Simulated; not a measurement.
BNH$_{6}$O: several calculations on one system

Part 1: Relaxation

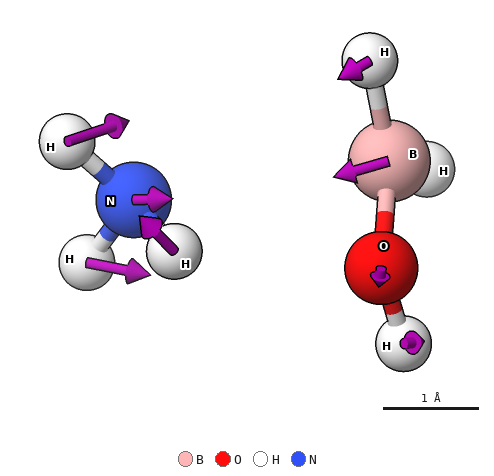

A relaxation of BNH₆O. The starting structure is drawn; purple arrows show the displacements, at their true length. The two geometries are superimposed by the best rigid fit.

A ball-and-stick model, seen face on.

The run was meant to prepare an end point of a later path (reaction) calculation, from a guessed geometry; whether the relaxed structure still is that end point isn't judged here.

Method: RKS PBE0/def2-SVP. (no spin polarisation; force threshold 0.03 eV/Å; at most 50 steps)

Describe the change and its energy.

Answer. The atom that moves furthest after the best rigid fit is an H atom (0.91 Å). Largest moves by element: H 0.91 Å, B 0.63 Å, N 0.48 Å, O 0.25 Å. Near-neighbour distances that change, for instance: B–N 2.742 → 1.686 Å, B–O 1.383 → 1.427 Å, B–H 1.207 → 1.231 Å, H–N 1.037 → 1.021 Å. New bonds form, among them: B–N (2.74 → 1.69 Å). Among the angles between lasting bonds that change: H–B–H 123.1° → 113.9°, O–B–H 120.3° → 116.8°. The energy falls by 56.5 kJ/mol in 12 accepted moves (13 points after the start). The largest force component goes from 0.9 to 0.011 eV/Å. The line search rejected the trial step at point 9 of the run, counted from 0.

Limits of the set-up: the start holds two separate molecules, 2.2 Å apart at their closest, whose relative position is a soft coordinate and is computed without a dispersion correction.

Part 2: Relaxation

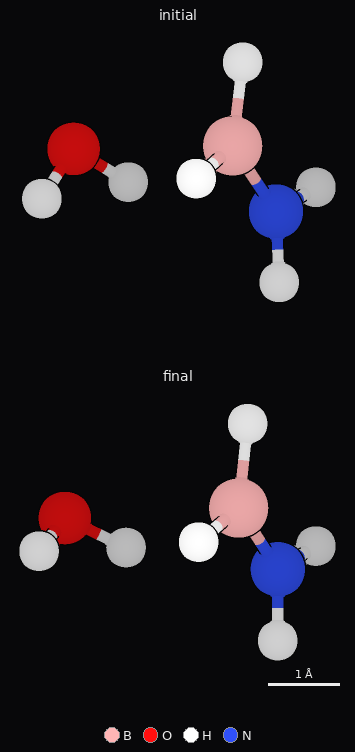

The structure of BNH$_{6}$O before (top) and after (bottom) a relaxation, at one scale.

A ball-and-stick model, seen from a free direction.

The run was meant to prepare an end point of a later path (reaction) calculation, from a guessed geometry; whether the relaxed structure still is that end point isn't judged here.

The calculation used RKS PBE0/def2-SVP. Settings: no spin polarisation; force threshold 0.03 eV/Å; at most 50 steps.

What changed between the two?

Answer. After 6 accepted moves (8 points after the start) the energy has fallen by 11.7 kJ/mol. Largest force component: 2.2 eV/Å at the start, 0.016 eV/Å at the end. The line search rejected the trial steps at points 3, 7 of the run, counted from 0. The largest move after the best rigid fit is that of the O atom, 0.27 Å. Largest moves by element: O 0.27 Å, H 0.14 Å, B 0.09 Å, N 0.06 Å. Some distances before and after: B–N 1.473 → 1.396 Å, H–O 0.984 → 0.965 Å. Cost: 11 s on 2 threads of Arm Neoverse V2, on a shared host, peak memory 0.14 GiB.

Limits of the set-up: the start holds two separate molecules, 2.3 Å apart at their closest, whose relative position is a soft coordinate and is computed without a dispersion correction.

Part 3: Path

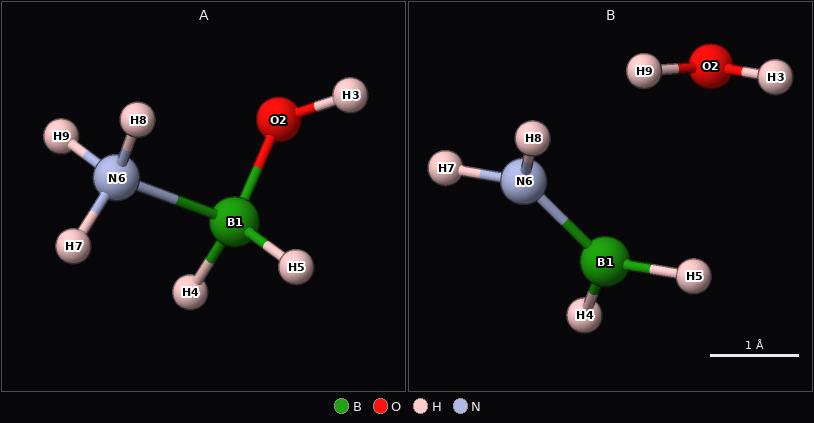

The two relaxed end points of a path for BNH6O. Style: ball-and-stick. Shown at a tilt.

These are results of an electronic-structure code, RKS PBE0/def2-SVP, not measurements.

Run with 5 movable images; climbing image; force threshold 0.03 eV/Å; iteration limit 60.

Start:
```xyz
9

B     0.0517    0.1526    0.3824
O    -0.5148   -0.4940    1.5210
H    -1.4155   -0.7688    1.3447
H     1.2379   -0.1153    0.1892
H    -0.6313    0.1683   -0.6457
N     0.1554    1.7826    0.7994
H     0.6335    2.3250    0.0794
H    -0.7643    2.1945    0.9635
H     0.6870    1.8586    1.6680
```

End:
```xyz
9

B     0.2642    0.6359   -0.2714
O    -0.3959   -0.3838    2.3759
H    -1.2228   -0.6686    1.9727
H     1.3330    0.0816   -0.3159
H    -0.7384    0.1385   -0.7296
N     0.1775    1.9099    0.2937
H     0.9835    2.4131    0.6443
H    -0.6716    2.4614    0.2915
H    -0.2898    0.5154    2.0407
```

### What barrier does the band find between them, and by what path?

The energy climbs by 21.0 kcal/mol to image 4 and then falls by 7.4 kcal/mol, so the end point sits at +13.6 kcal/mol. Breaking: B1–O2 (1.43 → 1.61 at the top → 2.91 Å), N6–H9 (1.02 → 1.37 at the top → 2.28 Å). Forming: O2–H9 (2.65 → 1.16 at the top → 0.97 Å). The band is converged.

Energies of the converged images:

```json
{"image": "0", "path (Å)": "0.00", "E (kcal/mol)": "0.0"}
{"image": "1", "path (Å)": "0.56", "E (kcal/mol)": "0.4"}
{"image": "2", "path (Å)": "1.12", "E (kcal/mol)": "1.2"}
{"image": "3", "path (Å)": "1.68", "E (kcal/mol)": "5.4"}
{"image": "4", "path (Å)": "2.24", "E (kcal/mol)": "21.0"}
{"image": "5", "path (Å)": "2.91", "E (kcal/mol)": "15.9"}
{"image": "6", "path (Å)": "3.58", "E (kcal/mol)": "13.6"}
```

The geometry at the top of the path:

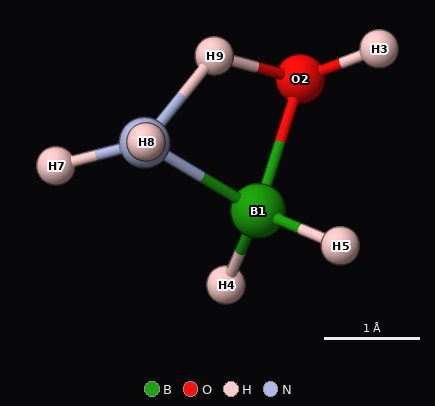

Cost: 89 s on 2 threads of Arm Neoverse V2, on a shared host, peak memory 0.13 GiB.
